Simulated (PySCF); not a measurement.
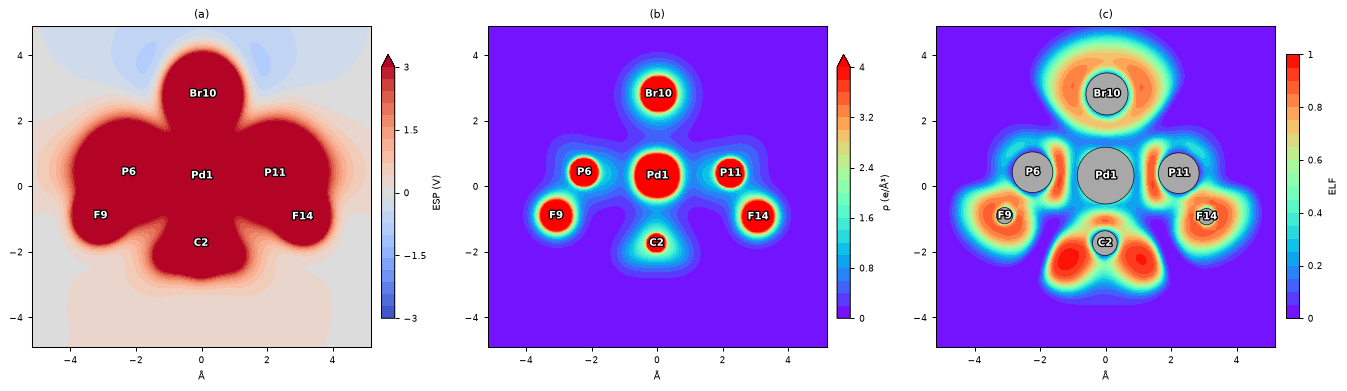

CH3BrF6P2Pd (trans-PdMe(PF3)2Br). (a) electrostatic potential; (b) electron density; (c) electron localisation function on the plane of atoms C2, Pd1 and P11. Grey discs cover the atomic cores in the ELF map.

Geometry: PBE0-D3(BJ)/def2-SVP.

These are results of PySCF 2.14.0, PBE0/pcSseg-1 Br:us-x2c-TZVPall-2c Pd:us-x2c-TZVPall-2c P:us-pcSseg-1, SCF density, gas phase, X2C, not measurements.

| atom | x (Å) | y (Å) | z (Å) |
| --- | --- | --- | --- |
| Pd | -0.4114 | 0.0690 | 0.0809 |
| C | 1.5895 | -0.2895 | -0.2655 |
| H | 1.8591 | -1.3127 | 0.0261 |
| H | 2.2192 | 0.4186 | 0.2881 |
| H | 1.7626 | -0.1591 | -1.3455 |
| P | -0.0329 | 2.2372 | 0.4657 |
| F | -0.3093 | 2.7700 | 1.9179 |
| F | -0.8395 | 3.2919 | -0.3712 |
| F | 1.4155 | 2.8363 | 0.2635 |
| Br | -2.8335 | 0.4966 | 0.4781 |
| P | -0.9602 | -2.0653 | -0.2808 |
| F | -1.8788 | -2.3695 | -1.5184 |
| F | -1.7571 | -2.8161 | 0.8442 |
| F | 0.1574 | -3.1513 | -0.5397 |

What do the fields say about this system?

Answer.
- The plane passes through Pd, C, P, F and Br nuclei.
- P–F (1.58 Å): ρ is about 1.3 e/Å³ halfway; the ELF peaks at about 0.80 in the valence shell of F, 0.6 Å from its nucleus, and is about 0.65 at the midpoint.
- C–Pd (2.06 Å): the density is about 0.86 e/Å³ at the midpoint; the ELF peaks at about 0.85 in the valence shell of C, 0.7 Å from its nucleus, and is about 0.40 at the midpoint.
- P–Pd (2.23 Å): ρ is about 0.76 e/Å³ halfway; the ELF peaks at about 0.90 in the valence shell of P, 0.8 Å from its nucleus, and is about 0.40 at the midpoint.
- Pd–Br (2.49 Å): ρ at the midpoint is about 0.48 e/Å³; the ELF peaks at about 0.70 in the valence shell of Br, 1.0 Å from its nucleus, and is about 0.35 at the midpoint.
- The ELF also peaks beside F9 and F14, away from the bonds: lone-pair regions.
- Outside the dense part of the molecule the potential is most negative (−0.8 V) near Br10.

The PySCF run behind this (14 atoms in its input) took 26 min of wall time on one thread of Arm Neoverse V2, with a peak memory of 2.9 GiB. The host was shared with other jobs.
